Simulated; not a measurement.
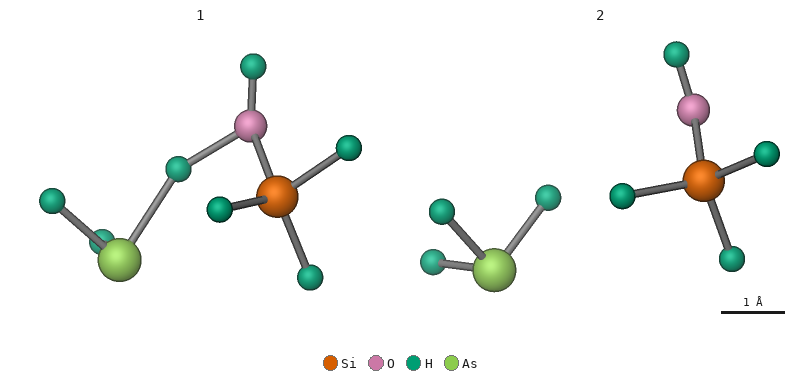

Two geometries of SiAsH7O (started from a transition state, displaced along its imaginary mode), drawn at one scale. One is the start of a relaxation, the other its converged end. A ball-and-stick model, seen at a tilt.

Theory: RKS PBE0-D4/def2-TZVP. Settings: force threshold 0.005 eV/Å; at most 200 steps.

**Which of the two is the end point?**

Structure 2 is the relaxed one. The energy falls by 33.2 kcal/mol in 31 accepted moves (33 points after the start). The largest force component goes from 1.1 to 0.0046 eV/Å. The line search rejected the trial steps at points 9, 21 of the run, counted from 0. The largest move after the best rigid fit is that of an H atom, 1.14 Å. By element the largest moves are H 1.14 Å, O 0.75 Å, As 0.56 Å, Si 0.52 Å. Near-neighbour distances that change, for instance: H–O 1.358 → 2.890 Å, H–Si 2.174 → 3.347 Å, As–Si 2.950 → 4.009 Å, As–H 1.738 → 1.521 Å. Bond angles that change, for instance: O–Si–H 95.0° → 111.5°, H–As–H 78.6° → 92.2°, O–Si–H 114.3° → 105.9°.

Run time: the PBE0-D4/def2-TZVP run behind this (10 atoms in its input) took 73 s (wall time) on 4 threads of Arm Neoverse V2. The command was `dft run in.yaml --threads 4 --pin off --events-out ev --progress --plain --max-ram 9574MiB`. The host was shared, and the program was a development build.
